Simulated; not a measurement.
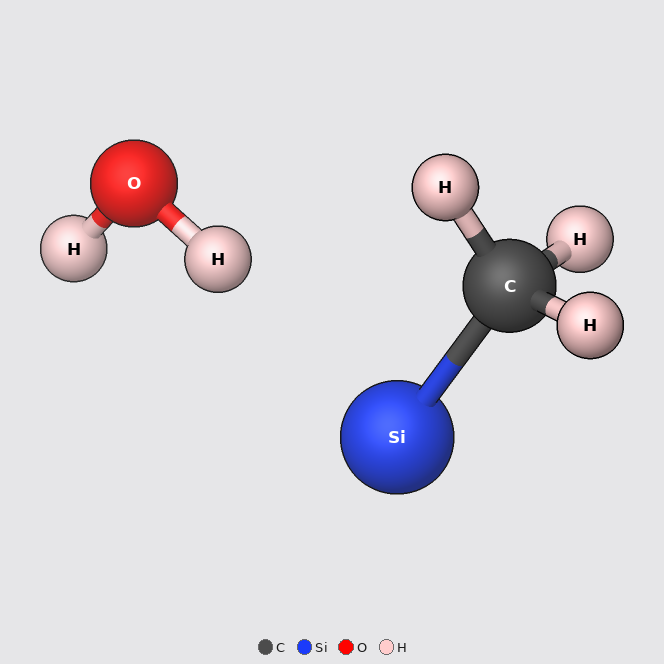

Charge −1, singlet. The geometry was computed by an optimisation with PBE-D4/def2-SVPD. No frequency run is at hand to confirm it as a minimum. Properties computed with RKS PBE-D4/def2-SVPD.

What is the dispersion correction?

−12.6 kJ/mol.

Run time: the run behind this (8 atoms in its input) took 40 s (wall time) on 2 threads of Arm Neoverse V2. The host was shared, and the program was a development build.
